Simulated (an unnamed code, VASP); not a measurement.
# Ta2Ge in two plane-wave programs, part 2 of 2

Aim: how closely do two programs agree when they are given the same cell, functional and k mesh? The cell is generated by rule, not measured, and may not be a known phase. The cell comes out of the VASP series on this material, whose earlier steps may have relaxed, scaled or displaced it; both programs get it as it stands.

VASP 6.6.1 and the unnamed code.

So far. Step 2 (VASP: single point, PBEsol): The run ends at a pressure of -0.34 GPa, with forces up to 0.064 eV/Å. Step 3 (unnamed code: single point, PBEsol): The run ends at a pressure of -0.29 GPa, with forces up to 0.068 eV/Å.

## 6. VASP: band structure, PBEsol, spin-orbit coupling

Level of this step: PBEsol, spin-orbit coupling; plane waves and PAW (Ta_pv, Ge_d); invented cell (VASP).

The same cell, functional, mesh and smearing now go to VASP, with its own data sets and cutoff.

Input file INCAR:

```
SYSTEM = Ta2Ge
PREC = Accurate
ENCUT = 410
EDIFF = 1E-06
NELM = 100
ISMEAR = -1
SIGMA = 0.05
LREAL = .FALSE.
ALGO = Normal
GGA = PS
LNONCOLLINEAR = .TRUE.
MAGMOM = 0 0 0 0 0 0 0 0 0
NBANDS = 48
GGA_COMPAT = .FALSE.
LASPH = .TRUE.
LSORBIT = .TRUE.
LMAXMIX = 4
LORBIT = 11
LWAVE = .FALSE.
LCHARG = .FALSE.
```

Input file POSCAR:

```
Ta2Ge
1.0
    2.7236275156      0.0000000000      0.0000000000
    0.0000000000      2.7236275156      0.0000000000
    0.0000000000      0.0000000000      7.8794908950
Ta Ge
2 1
Direct
    0.5000000000      0.5000000000      0.1720717401
    0.5000000000      0.5000000000      0.8279282599
    0.5000000000      0.5000000000      0.5000000000
```

Input file KPOINTS:

```
Automatic mesh
0
Gamma
8 8 3
0 0 0
```

Input file KPOINTS_OPT:

```
Line mode
16
Line-mode
Reciprocal
  0.00000000   0.00000000   0.00000000 GAMMA
  0.00000000   0.50000000   0.00000000 X

  0.00000000   0.50000000   0.00000000 X
  0.50000000   0.50000000   0.00000000 M

  0.50000000   0.50000000   0.00000000 M
  0.00000000   0.00000000   0.00000000 GAMMA

  0.00000000   0.00000000   0.00000000 GAMMA
  0.00000000   0.00000000   0.50000000 Z

  0.00000000   0.00000000   0.50000000 Z
  0.00000000   0.50000000   0.50000000 R

  0.00000000   0.50000000   0.50000000 R
  0.50000000   0.50000000   0.50000000 A

  0.50000000   0.50000000   0.50000000 A
  0.00000000   0.00000000   0.50000000 Z

  0.00000000   0.50000000   0.00000000 X
  0.00000000   0.50000000   0.50000000 R

  0.50000000   0.50000000   0.00000000 M
  0.50000000   0.50000000   0.50000000 A
```

PAW data sets: Ta_pv and Ge_d (PBE family, release 64).

On the command line:

```
$ mpirun -np 1 vasp_ncl
```

Numbers of over 12 decimals in the logs are rounded to 6 here.

Output:

```text
[banner, memory and clock lines left out]
running    1 mpi-ranks, on    1 nodes
[...]
[... a notice as in an earlier step ...]

 LDA part: xc-table for (Slater+PW92), standard interpolation
 POSCAR, INCAR and KPOINTS ok, starting setup
[...]
entering main loop
       N       E                     dE             d eps       ncg     rms          rms(c)
DAV:   1     0.361040115681E+03    0.36104E+03   -0.16058E+04  3688   0.264E+03
DAV:   2     0.186062302437E+02   -0.34243E+03   -0.33118E+03  2896   0.727E+02
DAV:   3    -0.270092153789E+02   -0.45615E+02   -0.43845E+02  3312   0.166E+02
DAV:   4    -0.298758072562E+02   -0.28666E+01   -0.28222E+01  3712   0.438E+01
[...]
DAV:  11    -0.291000348035E+02    0.19990E-04   -0.19174E-04  3376   0.845E-02    0.366E-02
DAV:  12    -0.291000371384E+02   -0.23349E-05   -0.28874E-05  3736   0.429E-02    0.162E-02
DAV:  13    -0.291000370804E+02    0.57947E-07   -0.34025E-06  3184   0.164E-02
   1 F= -.29100037E+02 E0= -.29090133E+02  d E =-.198078E-01  mag=     0.0000    -0.0000    -0.0000
 Start KPOINTS_OPT (optional k-point list driver)
k-point batch [1-30\144]
       N       E                     dE             ncg
DAV:   1    -0.348661489878E+04   -0.30455E+05     3720
DAV:   2    -0.138350967197E+05   -0.10348E+05     2904
DAV:   3    -0.151915789731E+05   -0.13565E+04     3352
DAV:   4    -0.152720025556E+05   -0.80424E+02     3664
[...]
DAV:   8    -0.152742306785E+05   -0.99940E-04     3848
DAV:   9    -0.152742306838E+05   -0.53345E-05     2800
DAV:  10    -0.152742306841E+05   -0.28832E-06     2176
[...]
k-point batch [121-144\144]
       N       E                     dE             ncg
DAV:   1     0.394111573646E+04   -0.38484E+05     3048
DAV:   2    -0.407524191010E+04   -0.80164E+04     2336
DAV:   3    -0.514448826052E+04   -0.10692E+04     2760
DAV:   4    -0.520385559329E+04   -0.59367E+02     2752
[...]
DAV:   8    -0.520565721384E+04   -0.46292E-04     2776
DAV:   9    -0.520565721603E+04   -0.21868E-05     2048
DAV:  10    -0.520565721619E+04   -0.16112E-06     1704
```

Hardware: 1 MPI rank of Intel Xeon 6975P-C (Granite Rapids), shared host.

Parts of OUTCAR (step 6):

```text
  Total        0.1052116      0.1052116     -0.6086650      0.0000000     -0.0000000      0.0000000
  in kB        2.8839040      2.8839040    -16.6838147      0.0000000     -0.0000000      0.0000000
  external PRESSURE =      -3.6386689 kB  Pullay stress =       0.0000000 kB

 POSITION                                       TOTAL-FORCE (eV/Angst)
 -----------------------------------------------------------------------------------
      1.36181      1.36181      1.35584         0.000000     -0.000000      0.052461
      1.36181      1.36181      6.52365        -0.000000      0.000000     -0.052461
      1.36181      1.36181      3.93975         0.000000      0.000000      0.000000
 -----------------------------------------------------------------------------------
    total drift:                                0.000000      0.000000      0.000000

  FREE ENERGIE OF THE ION-ELECTRON SYSTEM (eV)
  ---------------------------------------------------
  free  energy   TOTEN  =       -29.1000370804 eV

  energy  without entropy=      -29.0802293241  energy(sigma->0) =      -29.09013320

 magnetization (x)
# of ion       s       p       d       tot
------------------------------------------
    1        0.000   0.000   0.000   0.000
    2        0.000   0.000   0.000   0.000
    3        0.000   0.000  -0.000  -0.000
--------------------------------------------------
tot          0.000   0.000  -0.000  -0.000

 magnetization (y)
# of ion       s       p       d       tot
------------------------------------------
    1        0.000   0.000   0.000   0.000
    2        0.000   0.000   0.000   0.000
    3        0.000   0.000   0.000   0.000
--------------------------------------------------
tot          0.000   0.000   0.000   0.000

 magnetization (z)
# of ion       s       p       d       tot
------------------------------------------
    1        0.000   0.000   0.000   0.000
    2        0.000   0.000   0.000   0.000
    3        0.000  -0.000  -0.000  -0.000
--------------------------------------------------
tot          0.000  -0.000  -0.000  -0.000

[... 1 part as in an earlier step ...]

[... 2 further parts left out ...]
[key lines of the parts left out:]
E-fermi :   5.1809
```

The run ends at a pressure of -0.36 GPa, with forces up to 0.052 eV/Å.

## 7. Comparison

What differs besides the data sets and the points named for the pairs above, as far as they apply: spin-orbit coupling enters by fully relativistic files in the unnamed code and inside the spheres in VASP; the data sets hold 40 valence electrons in the unnamed code (fully relativistic PAW (standard-fr) files) and 36 in VASP. Total energies have different zeros and are not compared.

Compared:

```tsv
quantity	unnamed code	VASP	difference
pressure (GPa)	-0.30	-0.36	+0.06
```

Forces (eV/Å; atoms numbered as in POSCAR):

```tsv
atom	unnamed code x, y, z	VASP x, y, z
Ta1	0.000, 0.000, 0.087	0.000, 0.000, 0.052
Ta2	0.000, 0.000, -0.087	0.000, 0.000, -0.052
Ge3	0.000, 0.000, 0.000	0.000, 0.000, 0.000
```

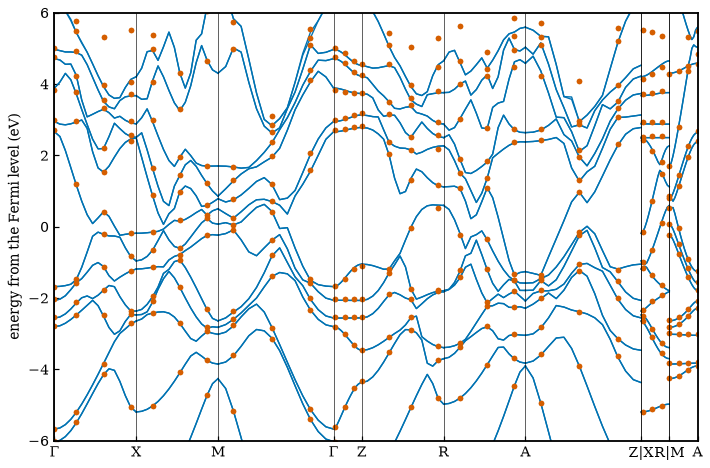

Bands from VASP (lines) and levels from the unnamed code (dots). Dots without a line are higher empty bands that the VASP plot leaves out.

The forces differ by 16 meV/Å r.m.s., which is 65.6 % of the r.m.s. force of 0.02 eV/Å (both taken over all components). Levels from 3 eV below to 2 eV above the Fermi level differ by 20 meV r.m.s. and 78 meV at most; each VASP level is matched to the nearest of the unnamed code, which flatters the figure a little. The unnamed code's pressure holds a Pulay correction of 0.04 GPa; VASP's holds none.

## 8. What moves the difference

The difference is large enough to ask for its cause, so further runs change the set-up of one program at a time, as the table lists.

```tsv
run	r.m.s. force difference (meV/Å)
as above	16
cores kept as stored, as VASP does, whose cores stay as stored	16
The unnamed code's larger PAW set (cutoff 640 eV)	14
norm-conserving potentials (cutoff 1061 eV)	15
```

Wall times of the further runs, in the table's order: the unnamed code 13 s, the unnamed code 48 s and the unnamed code 47 s, on 2 threads of Arm Neoverse V2, shared host.

## 9. Results

```json
{"r.m.s. force difference (single point, PBEsol)": "1.9 meV/Å", "r.m.s. force difference (band structure, PBEsol, spin-orbit coupling)": "16 meV/Å"}
```

What this shows: The r.m.s. force difference is 16 meV/Å (band structure, PBEsol, spin-orbit coupling), beyond the 12 meV/Å picked in this series as the mark of a large difference. For band structure, PBEsol, spin-orbit coupling: no further run halves the r.m.s. force difference; only the unnamed code's side was varied, and the unnamed code's runs with other potentials lie closer to each other than to VASP, which for this quantity points to VASP's side; this was not tested here. How closely two codes agree says nothing of how well the functional describes the real material.

[Lines on the potential files, build, host, timing and source positions are cut from VASP's logs without a mark.]

[Logs are printed without paths, hosts, clocks, repeated set-up lines and the standing remarks that a program may print on its own settings, such as how far it seeks lower states.]

[Hosts, paths, dates, database ids (printed as entryN), source tags and the programs' standing remarks are cut or masked in the printed files.]
